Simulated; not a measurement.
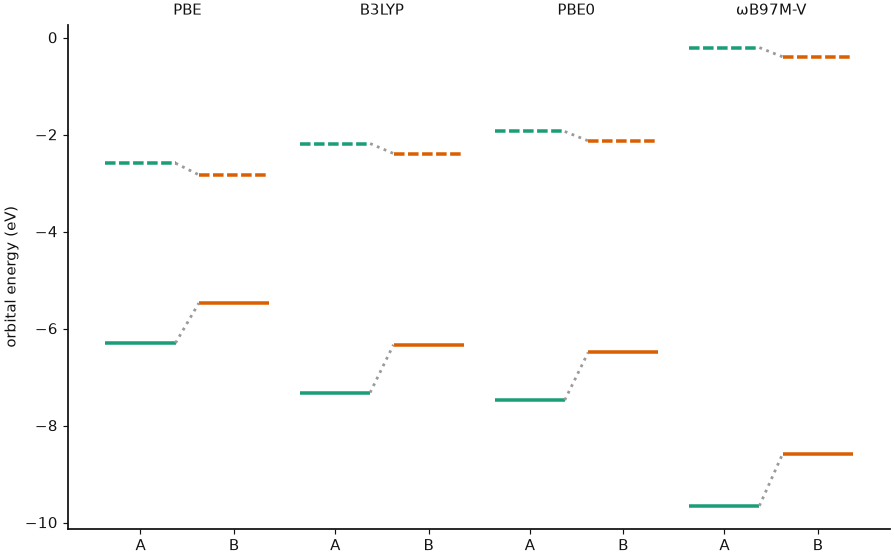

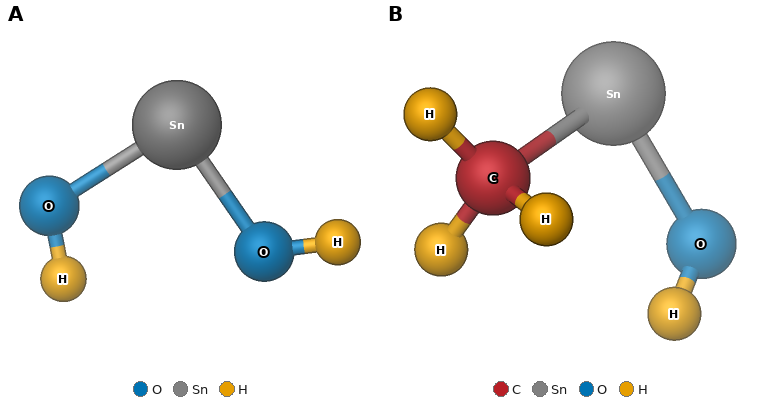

One change: A, SnH₂O₂ (SMILES [OH][Sn][OH]), becomes B, CH₄OSn (SMILES [CH3][Sn][OH]). OH on Sn is replaced by CH₃. HOMO (solid) and LUMO (dashed) computed in def2-TZVPP at PBE0-D4/def2-TZVP geometries, both minima by their frequencies, gas phase.

**What does the change do to HOMO and LUMO?**

PBE: the HOMO rises by 0.83 eV, the LUMO falls by 0.24 eV, and the separation goes from 3.71 to 2.64 eV. B3LYP: the HOMO rises by 0.99 eV, the LUMO falls by 0.21 eV, and the separation goes from 5.14 to 3.94 eV. PBE0: the HOMO rises by 0.98 eV, the LUMO falls by 0.19 eV, and the separation goes from 5.54 to 4.37 eV. ωB97M-V: the HOMO rises by 1.08 eV, the LUMO falls by 0.19 eV, and the separation goes from 9.45 to 8.18 eV.

**Do the functionals agree on the effect?**

They agree on the direction for both levels; the HOMO shift lies between 0.83 and 1.08 eV and the LUMO shift between −0.24 and −0.19 eV, while the separations themselves differ by up to 5.7 eV between functionals.

Note: core potentials past krypton; spin-orbit coupling is left out, and with Sn it can shift these values.
